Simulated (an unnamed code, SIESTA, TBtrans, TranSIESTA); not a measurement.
## 3 layers of Pt in Pd(100), on the host's in-plane sites (relaxed at zero bias, lead layers held): electron transport

A study of how the conductance of 3 layers of Pt in Pd(100), on the host's in-plane sites (relaxed at zero bias, lead layers held) changes with the level of theory. The current runs along the third cell vector; the first and last atoms are layers of the leads.

Calculated with SIESTA 5.4.2, the unnamed code, TranSIESTA 5.4.2 and TBtrans 5.4.2; PBE, numerical atomic orbitals (DZP), PseudoDojo norm-conserving files converted to PSML; other levels are named step by step, in the first sound run; inputs show where later runs differ.

In doubt: a PseudoDojo file used here is known to give poor structures and forces (step 2), which bears on pressures, cells, forces and phonons.

### Step 1. Set-up

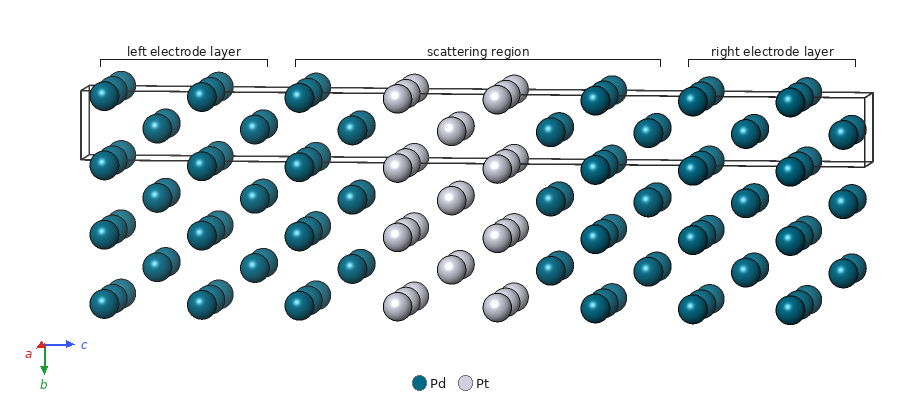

The starting structure, seen from the side, with the c axis across the page (palladium blue, platinum light grey). 2×3×1 cells are drawn. Some periodic images of atoms are drawn too.

The cell holds 16 atoms: 13 Pd and 3 Pt. Cell: a = 2.786 Å, b = 2.786 Å, c = 31.656 Å, α = 90.0°, β = 90.0°, γ = 90.0°. Regions: left electrode layer, 4 atoms (4 Pd); scattering region, 8 atoms (5 Pd and 3 Pt); right electrode layer, 4 atoms (4 Pd). The structure's axis is c.

As a file:

```cif
data_structure
_symmetry_space_group_name_H-M 'P 1'
_symmetry_Int_Tables_number 1
_cell_length_a 2.7860
_cell_length_b 2.7860
_cell_length_c 31.6560
_cell_angle_alpha 90.000
_cell_angle_beta 90.000
_cell_angle_gamma 90.000
_cell_volume 245.71
loop_
_atom_site_label
_atom_site_type_symbol
_atom_site_fract_x
_atom_site_fract_y
_atom_site_fract_z
_atom_site_occupancy
Pd1 Pd 0.00000 0.00000 0.03112 1
Pd2 Pd 0.50000 0.50000 0.09335 1
Pd3 Pd 0.00000 0.00000 0.15558 1
Pd4 Pd 0.50000 0.50000 0.21781 1
Pd5 Pd 0.00000 0.00000 0.28004 1
Pd6 Pd 0.50000 0.50000 0.34227 1
Pt7 Pt 0.00000 0.00000 0.40522 1
Pt8 Pt 0.50000 0.50000 0.46888 1
Pt9 Pt 0.00000 0.00000 0.53255 1
Pd10 Pd 0.50000 0.50000 0.59550 1
Pd11 Pd 0.00000 0.00000 0.65773 1
Pd12 Pd 0.50000 0.50000 0.71996 1
Pd13 Pd 0.00000 0.00000 0.78219 1
Pd14 Pd 0.50000 0.50000 0.84442 1
Pd15 Pd 0.00000 0.00000 0.90665 1
Pd16 Pd 0.50000 0.50000 0.96888 1
```

### Step 2. Relaxation with the leads held

Contact distances set the coupling to the leads, so they are relaxed before any transport step; the lead layers are held so that they stay copies of the electrode cell.

RELAX.fdf

```
SystemLabel RELAX
NumberOfAtoms 16
NumberOfSpecies 2
%block ChemicalSpeciesLabel
  1 46 Pd
  2 78 Pt
%endblock ChemicalSpeciesLabel
LatticeConstant 1.0 Ang
%block LatticeVectors
  2.786001 0.000000 0.000000
  0.000000 2.786001 0.000000
  0.000000 0.000000 31.656031
%endblock LatticeVectors
AtomicCoordinatesFormat Ang
%block AtomicCoordinatesAndAtomicSpecies
  0.000000 0.000000 0.985000 1
  1.393000 1.393000 2.955000 1
  0.000000 0.000000 4.925000 1
  1.393000 1.393000 6.895000 1
  0.000000 0.000000 8.865000 1
  1.393000 1.393000 10.835000 1
  0.000000 0.000000 12.827672 2
  1.393000 1.393000 14.843015 2
  0.000000 0.000000 16.858359 2
  1.393000 1.393000 18.851031 1
  0.000000 0.000000 20.821031 1
  1.393000 1.393000 22.791031 1
  0.000000 0.000000 24.761031 1
  1.393000 1.393000 26.731031 1
  0.000000 0.000000 28.701031 1
  1.393000 1.393000 30.671031 1
%endblock AtomicCoordinatesAndAtomicSpecies
XC.Functional GGA
XC.Authors PBE
PAO.BasisSize DZP
PAO.EnergyShift 0.01 Ry
PAO.SplitNorm 0.15
Mesh.Cutoff 300 Ry
ElectronicTemperature 800 K
Spin non-polarized
MaxSCFIterations 100
SCF.MustConverge false
SCF.DM.Tolerance 0.0002
SCF.H.Tolerance 0.002 eV
SCF.Mixer.Method Pulay
SCF.Mixer.Weight 0.05
SCF.Mixer.History 10
WriteMullikenPop 1
%block kgrid.MonkhorstPack
  10 0 0 0.0
  0 10 0 0.0
  0 0 2 0.0
%endblock kgrid.MonkhorstPack
Diag.ParallelOverK true
MD.TypeOfRun Broyden
MD.Steps 40
MD.MaxForceTol 0.05 eV/Ang
MD.MaxDispl 0.15 Ang
Geometry.Must.Converge false
WriteForces true
WriteMDXmol true
%block Geometry.Constraints
  atom [1 -- 4]
  atom [13 -- 16]
%endblock Geometry.Constraints
```

Command:

```
OMP_NUM_THREADS=1 mpirun -n 4 siesta RELAX.fdf > relax.out
```

Numbers of over 12 decimals in the logs are rounded to 6 here.

Output:

```text
[set-up: chosen lines alone; mixer, timer, moment and ruler lines and repeats of a warning are left out throughout]
                           *  WELCOME TO SIESTA  *
reinit: Reading from file RELAX.fdf
reinit: System Label: RELAX
Semicore shell(s) with  8 electrons included in the valence for Pd
Semicore shell(s) with  8 electrons included in the valence for Pt
%block PAO.Basis                 # Define Basis set
# WARNING: This information might be incomplete!
Pd                    5                    # Species label, number of l-shells
 n=4   0   1                         # n, l, Nzeta
   2.568
   1.000
 n=5   0   2                         # n, l, Nzeta
   7.504      5.540
   1.000      1.000
 n=4   1   1                         # n, l, Nzeta
   2.914
   1.000
 n=5   1   1                         # n, l, Nzeta
   7.504
   1.000
 n=4   2   2                         # n, l, Nzeta
   4.908      3.224
   1.000      1.000
Pt                    5                    # Species label, number of l-shells
 n=5   0   1                         # n, l, Nzeta
   2.496
   1.000
 n=6   0   2                         # n, l, Nzeta
   6.393      4.658
   1.000      1.000
 n=5   1   1                         # n, l, Nzeta
   2.949
   1.000
 n=6   1   1                         # n, l, Nzeta
   6.393
   1.000
 n=5   2   2                         # n, l, Nzeta
   4.859      3.270
   1.000      1.000
%endblock PAO.Basis
siesta: System type = bulk
initatomlists: Number of atoms, orbitals, and projectors:     16   304   330
redata: Spin configuration                          = none
redata: Mesh Cutoff                                 =   300.0000 Ry
redata: Max. number of SCF Iter                     =      100
Total number of electrons:   288.000000
siesta: k-grid: Number of k-points = 116
  [ 1 -- 4 ]
  [ 13 -- 16 ]
                        Begin Broyden opt. move =      0
Attempting to read DM from file... Failed...
InitMesh: MESH = 30 x 30 x 360 = 324000
InitMesh: Mesh cutoff (required, used) =   300.000   320.466 Ry
[...]
iscf     Eharris(eV)        E_KS(eV)     FreeEng(eV)     dDmax    Ef(eV) dHmax(eV)
   scf:    1   -45697.122061   -54308.994734   -54309.133603  1.043842 -2.823214669.666376
   scf:    2   471151.514405   102625.527267   102625.376267 68.229400  4.846781**********
   scf:    3   -63531.824020   -56171.989885   -56172.219955 67.744378 -2.138931315.680340
   scf:    4   -54741.645870   -56932.358902   -56932.687959  3.979024 -3.592112372.698760
   scf:    5   -57654.788677   -58434.194311   -58434.625088  0.389870 -3.945707 91.660926
   scf:    6   -58243.957911   -58462.973516   -58463.469293  0.184842 -4.047967 95.125355
   scf:    7   -58505.486979   -58507.472303   -58507.982296  0.058362 -4.060360 74.072362
   scf:    8   -54465.268388   -57369.717787   -57369.930335  0.544433 -3.918163319.901639
   scf:    9   -58036.110068   -57720.505461   -57720.765717  0.121473 -4.038049261.977606
   scf:   10   -58614.623952   -58229.841894   -58230.214106  0.125906 -4.191151154.813730
   scf:   11   -55113.796923   -56970.453846   -56970.618763  0.707123 -4.176883407.023752
   scf:   12   -57704.785783   -57397.221944   -57397.400066  0.321595 -4.219212367.806717
[... 44 or more further cycles, with the geometry moves between them ...]
   scf:    3   -59101.713003   -58561.787234   -58562.301466 12.425056 -4.855643 30.928213
   scf:    4   -58574.713881   -58572.047524   -58572.558939  0.041437 -4.861014 10.855002
   scf:    5   -58572.791184   -58572.585525   -58573.096733  0.004026 -4.861147  9.072348
   scf:    6   -58571.494005   -58573.179271   -58573.687404  0.015619 -4.861913  5.171929
   scf:    7   -58573.168489   -58573.455938   -58573.965644  0.007044 -4.861577  1.802923
   scf:    8   -58573.271182   -58573.375099   -58573.885094  0.001469 -4.861479  3.190373
   scf:    9   -58573.258438   -58573.457470   -58573.966421  0.005104 -4.861726  1.758421
   scf:   10   -58573.478107   -58573.491785   -58574.001192  0.002111 -4.861613  0.284958
   scf:   11   -58573.487979   -58573.490089   -58573.999543  0.000214 -4.861575  0.472605
   scf:   12   -58573.490053   -58573.492460   -58574.001775  0.000668 -4.861601  0.172027
   scf:   13   -58573.492736   -58573.492763   -58574.002116  0.000175 -4.861573  0.003152
   scf:   14   -58573.492759   -58573.492761   -58574.002117  0.000050 -4.861529  0.001773
SCF Convergence by DM+H criterion
max |DM_out - DM_in|         :     0.0000502829
max |H_out - H_in|      (eV) :     0.0017725881
SCF cycle converged after 14 iterations
[...]
siesta: E_KS(eV) =           -58573.4928
[...]
Max    0.046073    constrained
[...]
outcoor: Relaxed atomic coordinates (Ang):
[...]
siesta: Final energy (eV):
siesta:  Band Struct. =   -9428.637638
siesta:       Kinetic =   19084.766148
siesta:       Hartree =   10966.649824
siesta:         Edftu =       0.000000
siesta:       Eso     =       0.000000
siesta:    Ext. field =       0.000000
siesta:         Exch. =   -8874.906519
siesta:         Corr. =    -541.872369
siesta:     Bulk bias =       0.000000
siesta:   Exch.-corr. =   -9416.778888
siesta:  Ion-electron =  -42874.263182
siesta:       Ion-ion =  -36333.866663
siesta:       Ekinion =       0.000000
siesta: D3 dispersion =       0.000000
siesta:         Total =  -58573.492761
siesta:         Fermi =      -4.861529
[...]
WARNING: BASIS_ENTHALPY and BASIS_HARRIS_ENTHALPY files are deprecated. They will be removed in future releases.
[...]
Mulliken Atomic Populations:
Atom #   charge [q] valence [e]  Species
     1     0.000051   17.999949  Pd
     2     0.000392   17.999608  Pd
     3     0.000406   17.999594  Pd
     4     0.003318   17.996682  Pd
     5     0.012861   17.987139  Pd
     6    -0.134370   18.134370  Pd
     7     0.140328   17.859672  Pt
     8    -0.046181   18.046181  Pt
     9     0.140258   17.859742  Pt
    10    -0.134249   18.134249  Pd
    11     0.012935   17.987065  Pd
    12     0.003260   17.996740  Pd
    13     0.000743   17.999257  Pd
    14     0.000056   17.999944  Pd
    15     0.000156   17.999844  Pd
    16     0.000036   17.999964  Pd
--------------------
 Total    -0.000000
[...]
Job completed
Job completed
```

Relaxation path:

```csv
step,energy less that of the first step (eV)
1,0.0000
2,-0.0007
```

Numbers from this step:

* free energy: -58574.0021 eV
* Fermi energy: -4.862 eV
* orbitals: 304
* largest force component on a free atom: 0.04607 eV/Å
* geometry steps: 3

The path lists 2 of the run's 3 geometries; the energy of the last one is missing from the table. From the first geometry to the last the energy changes by -0.00186 eV.

### Step 3. The same cell by plane waves

This step: PBE, plane waves with PAW; transmission by layers (unnamed code).

Plane waves have no basis tied to the atoms, so this run checks the orbital bases from outside. It uses PAW potentials and a periodic cell whose end atoms stand for the leads. Level: PBE, plane waves with PAW; transmission by layers.

input.yaml

```yaml
crystal:
  lattice:
    - [2.7860007179, 0.0, 0.0]
    - [0.0, 2.7860007179, 0.0]
    - [0.0, 0.0, 31.6560305277]
  atoms:
    - { symbol: Pd, position: [0.0, 0.0, 0.0311157143] }
    - { symbol: Pd, position: [0.4999998713, 0.4999998713, 0.0933471427] }
    - { symbol: Pd, position: [0.0, 0.0, 0.1555785713] }
    - { symbol: Pd, position: [0.4999998713, 0.4999998713, 0.2178099997] }
    - { symbol: Pd, position: [-6.44e-08, -6.44e-08, 0.2801170677] }
    - { symbol: Pd, position: [0.4999999162, 0.4999999162, 0.3425471984] }
    - { symbol: Pt, position: [-5.85e-08, -5.85e-08, 0.4051975346] }
    - { symbol: Pt, position: [0.499999931, 0.499999931, 0.4688782583] }
    - { symbol: Pt, position: [-6.06e-08, -6.06e-08, 0.5325562814] }
    - { symbol: Pd, position: [0.4999999239, 0.4999999239, 0.5952119492] }
    - { symbol: Pd, position: [-5.64e-08, -5.64e-08, 0.6576666337] }
    - { symbol: Pd, position: [0.4999999137, 0.4999999137, 0.7199650388] }
    - { symbol: Pd, position: [0.0, 0.0, 0.7821900153] }
    - { symbol: Pd, position: [0.4999998713, 0.4999998713, 0.8444214439] }
    - { symbol: Pd, position: [0.0, 0.0, 0.9066528723] }
    - { symbol: Pd, position: [0.4999998713, 0.4999998713, 0.9688843009] }
kpoints:
  mp_grid: { grid: [10, 10, 1] }
hamiltonian:
  xc: pbe
scf:
  occupations: { method: fermi_dirac, width: 0.05 }
output:
  transmission: { leads: [[0, 2]], e_range: [-1.0, 1.0], de: 0.04, kmesh: [18, 18] }
  write_potential: true
  write_density: true
  volumetric_format: npy
```

Command:

```
dft run input.yaml --threads 4 --pin off --max-ram 16384MiB --backend cpu --events-out ev --progress --plain --runs-dir out
```

Output:

```text
Warning: the atoms were moved onto the symmetric positions of the space group found under crystal.symmetry.tolerance 1.0e-5 (fractional; no operation is sought that the atoms, as they stand in a round, miss by more than twice it, and no atom is moved by as much as it), and the run uses the moved positions. Before a round's move an operation carried an atom to 5.13e-4 Å from where it should land, the largest such dist [...]
Engine: dft, aarch64-unknown-linux-gnu
Pseudopotentials: kind: paw
Pseudopotential: Pd, paw, valence charge 18, recommended cutoff 420 eV (normal), Pd.paw
Pseudopotential: Pt, paw, valence charge 18, recommended cutoff 420 eV (normal), Pt.paw
Functional definition: PBE
  parameter kappa = 0.804
  parameter beta = 0.066725
  exchange = pbe_x(kappa = kappa, mu = beta*pi^2/3)
  correlation = pbe_c(beta = beta)
Crystal: 16 atoms, lattice volume = 245.708 Å³
Basis set: ecut = 420 eV, 4877 PW (Γ)
Bands: 173, of which v1, the nominal top of the filled ones, is band 144 counted from 1 (143 counted from 0)
Symmetry: 16 space group operations
Space group: P4/mmm (ITA 123), of the structure as read, at distance tolerance 6.3e-5 Å
k-points: 21 of 100
Non-local potential: Pd, projectors of the file, l = 0: 2, l = 1: 2, l = 2: 2, l = 3: 1
Non-local potential: Pt, projectors of the file, l = 0: 3, l = 1: 2, l = 2: 2, l = 3: 1
PAW form: soft (Blöchl's): semilocal exchange-correlation on the pseudo side does not see the compensation charge
PAW one-centre angular grid: Pd, 590 points (default); XC on 64 Gauss nodes
PAW one-centre angular grid: Pt, 590 points (default); XC on 64 Gauss nodes
Initial density: superposition of atomic densities (neutral atoms: chi_scale 0, normalization atom), corrected by the library's trained network
Initial wavefunctions: pseudopotential atomic-orbital guess
Functional: x = pbe(κ = 0.804, μ = 0.219515), c = pbe(β = 0.066725)
SCF iter   1: F=—  HF=-128216.350086 eV  |F-HF|=—  |Δ(HF+E_count)|=         —  Δρ=8.66e-3  dr2=1.94e0  ethr=1.77e-3  ⟨swp⟩=5.3  Hψ=12318  notcnv=0  defer=229
preconditioner: auto → Kerker (q_TF=auto, 2.801 Å⁻¹)  [metal: Δε(μ)=0.005 eV  Ē_g=8.386 eV  σ=0.050 eV  W_gap=0.02  n_scr=96 (ndim 8)  ℏωp=30.0 eV  f_vac=0.000  D(μ)=32.07/eV (n_scr^D=444)]
SCF iter   2: F=—  HF=-128216.339780 eV  |F-HF|=—  |Δ(HF+E_count)|=   1.03e-2  Δρ=3.83e-3  dr2=4.80e-1  ethr=6.72e-4  ⟨swp⟩=1.0  Hψ=4179  notcnv=0  defer=254
SCF iter   3: F=—  HF=-128216.336778 eV  |F-HF|=—  |Δ(HF+E_count)|=   3.00e-3  Δρ=8.03e-4  dr2=3.79e-2  ethr=1.67e-4  ⟨swp⟩=1.0  Hψ=3262  notcnv=0  defer=255
SCF iter   4: F=—  HF=-128216.336053 eV  |F-HF|=—  |Δ(HF+E_count)|=   7.26e-4  Δρ=2.14e-4  dr2=1.23e-3  ethr=1.32e-5  ⟨swp⟩=1.0  Hψ=3262  notcnv=0  defer=255
SCF iter   5: F=—  HF=-128216.336009 eV  |F-HF|=—  |Δ(HF+E_count)|=   4.40e-5  Δρ=6.88e-5  dr2=1.66e-4  ethr=4.29e-7  ⟨swp⟩=1.0  Hψ=3262  notcnv=0  defer=255
SCF iter   6: F=—  HF=-128216.335997 eV  |F-HF|=—  |Δ(HF+E_count)|=   1.16e-5  Δρ=2.57e-5  dr2=8.89e-6  ethr=5.75e-8  ⟨swp⟩=1.0  Hψ=3262  notcnv=0  defer=255
SCF iter   7: F=—  HF=-128216.335944 eV  |F-HF|=—  |Δ(HF+E_count)|=   5.27e-5  Δρ=1.05e-5  dr2=3.48e-6  ethr=3.09e-9  ⟨swp⟩=1.1  Hψ=3305  notcnv=0  defer=255
SCF iter   8: F=—  HF=-128216.335944 eV  |F-HF|=—  |Δ(HF+E_count)|=   1.15e-8  Δρ=2.08e-6  dr2=1.83e-7  ethr=1.21e-9  ⟨swp⟩=1.0  Hψ=3262  notcnv=0  defer=255
SCF iter   9: F=-128216.335944 eV  HF=-128216.335944 eV  |F-HF|=3.36e-8  |Δ(HF+E_count)|=  6.69e-10  Δρ=1.18e-6  dr2=3.41e-8  ethr=3.47e-11  ⟨swp⟩=7.6  Hψ=9763  notcnv=0
SCF 1 converged in 9 iterations: F = -128216.335944 eV  dr2 = 3.41e-8
  greatest PAW one-centre occupation: 1.000 electrons in one spin orbital (limit 2), on the Pt atom at site 8 (counted from 0), in its partial waves of l = 0
transmission: 308 of 3080 steps passed
transmission: 616 of 3080 steps passed
[...]
transmission: 3080 of 3080 steps passed
SCF converged after 9 iterations
Free energy (F): -128216.335944 eV
Harris-Foulkes:  -128216.335944 eV  (|F-HF|=3.36e-8)
Internal energy: -128216.068268 eV  (E = F + TS)
E sigma→0 (E₀):  -128216.202106 eV
Entropy (-TS):   -0.267676 eV (-16.730 meV/atom)
Fermi energy:    19.539857 eV
--- Per-component energies (eV) ---
  E_band       = -2395.566260
  E_kinetic    = 8582.407243
  E_local      = -27977.035338  (includes V_loc(G=0)·N_el)
  E_nonlocal   = 3423.386388
  E_hartree    = 11189.110810
  E_xc         = -2975.235742
  E_vxc        = -3655.739104  (∫ρ·V_xc dr)
  E_paw        = -77114.457444  (= ΣΔE_a)
  E_vpaw       = -5146.811840  (= ΣTr[D̂ρ^β])
  E_aug_tail   = 0.003228  (compensation charges beyond the density's cutoff)
  E_ewald      = -43344.247415
  E_smearing   = -0.267676  (= −TS)
  E_closure    = 0.000000  (closes the sum)
  Σ components = -128216.335944   (vs F -128216.335944, Δ=0.00e0)
--- Band table (eV; the first three rows and the last of 21) ---
  k-point 0: bands = [... 140 lower, 19.1685, 19.1685, 19.2086, 19.2086, 19.2905, 19.3147, 19.4245, 19.4527, ... 25 higher]
  k-point 1: bands = [... 140 lower, 18.9783, 19.0074, 19.1382, 19.1486, 19.1553, 19.2735, 19.2924, 19.3154, ... 25 higher]
  k-point 2: bands = [... 140 lower, 18.8169, 18.8520, 19.1833, 19.1884, 19.2651, 19.3050, 19.4645, 19.4776, ... 25 higher]
  k-point 20: bands = [... 140 lower, 19.8113, 20.1077, 20.2081, 20.2094, 22.4252, 22.4252, 23.2896, 23.2896, ... 25 higher]
--- Transmission ---
  basis      : 69 plane waves across, 56 finite elements along
  points     : 55, standing for a mesh of 18 x 18
  energies   : 51 from -1.000000 to 1.000000 eV about the Fermi level, 0.040000 eV apart; the leads are filled to 0.000000 eV, and channels, transmission and decay are at 0.000000 eV
  crystal 0  : Pd2, at the sites [0, 2], period 3.9400 Å, over 25.61 Å; its Hamiltonian steps by up to 1.8 meV
    offset         : up to 0.0000 Å between an atom of the period and one for which it stands
    channels       : 1.620370e0 a spin
    conductance    : none, the energies end too early or step too widely for 300 K: set another output.transmission.e_range or a lower de, or, where they end at an eighth of basis.ecutwfc, a higher one
    slowest decay  : 0.0224 /Å at (0.3889, 0.0556)
  junction   : crystal 0 to crystal 0, -0.70 to 27.02 Å
    transmission   : 1.215629e0 a spin
    conductance    : none, the energies end too early or step too widely for 300 K: set another output.transmission.e_range or a lower de, or, where they end at an eighth of basis.ecutwfc, a higher one
```

Elapsed: 2 min, on 4 threads; peak memory 1.4 GiB.

This step gave:

```
free energy                     : -128216.3359 eV
transmission at the Fermi level : 1.216
```

One spin. The transmission by energy, zero at the Fermi level:

| energy (eV) | transmission |
| --- | --- |
| -1.000 | 1.71 |
| -0.880 | 1.72 |
| -0.760 | 1.84 |
| -0.640 | 1.95 |
| -0.520 | 1.97 |
| -0.400 | 2.13 |
| -0.320 | 2.17 |
| -0.280 | 2.14 |
| -0.160 | 2.11 |
| -0.040 | 1.40 |
| 0.000 | 1.22 |
| 0.040 | 1.03 |
| 0.160 | 0.773 |
| 0.280 | 0.546 |
| 0.400 | 0.562 |
| 0.520 | 0.624 |
| 0.640 | 0.639 |
| 0.760 | 0.653 |
| 0.880 | 0.663 |
| 1.000 | 0.682 |

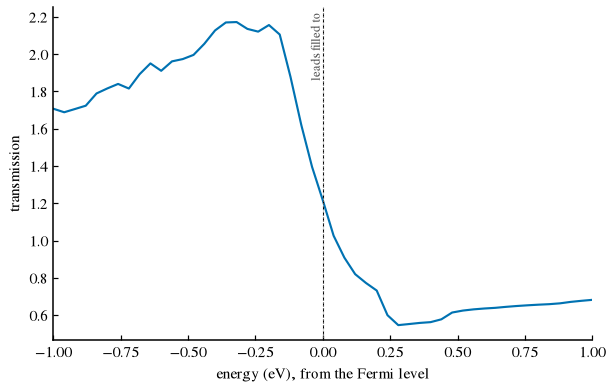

Transmission, plotted against energy.

One spin. Open channels of the lead against energy, zero at the Fermi level:

```
energy (eV)  open channels of the lead
     -1.000                       2.10
     -0.920                       2.05
     -0.800                       2.14
     -0.720                       2.26
     -0.600                       2.19
     -0.520                       2.27
     -0.400                       2.36
     -0.320                       2.40
     -0.200                       2.47
     -0.120                       2.21
      0.000                       1.62
      0.120                       1.03
      0.200                      0.917
      0.320                      0.645
      0.400                      0.645
      0.480                      0.657
      0.600                      0.682
      0.720                      0.707
      0.800                      0.707
      0.880                      0.756
      1.000                      0.756
```

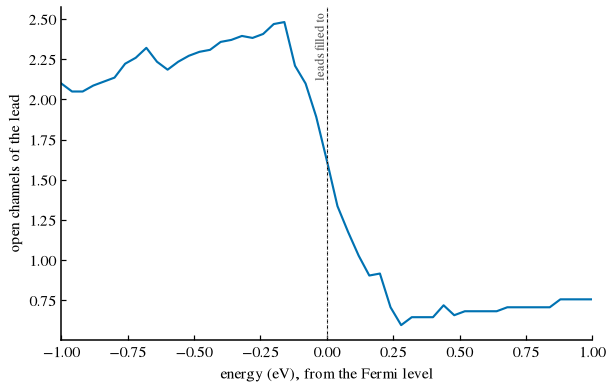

Open channels of the lead against energy.

The transmission at the Fermi level is 1.22.

At the Fermi level the transmission is 1.22.

(Part 1 of 4 ends here.)

[Logs are printed without paths, hosts, clocks, repeated set-up lines and the standing remarks that a program may print on its own settings, such as how far it seeks lower states.]

[Hosts, paths, dates, database ids (printed as entryN), source tags and the programs' standing remarks are cut or masked in the printed files.]

[The hand estimate by Mott's formula is printed only where it lies within 25 % of the full integral.]
